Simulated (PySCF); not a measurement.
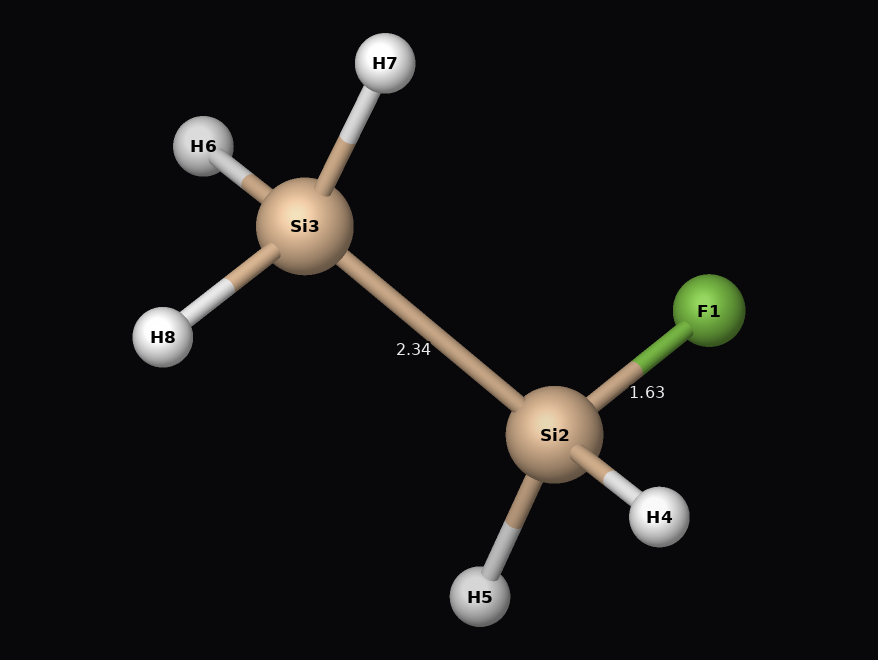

Bond lengths are marked in Å; every bond is drawn as one stick. Computed geometry: PBE0-D3(BJ)/def2-SVP optimisation. No frequency run is at hand to confirm it as a minimum.

Question: Assign a bond order to each marked bond.

Answer: F1–Si2 single; Si2–Si3 single.

Question: Give the structure as SMILES.

Answer: F[SiH2][SiH3]

Run time: the PBE0-D3(BJ)/def2-SVP geometry optimisation behind this (8 atoms in its input) took 8.4 s of wall time on one thread of Arm Neoverse V1, with a peak memory of 0.32 GiB. The host was shared with other jobs.
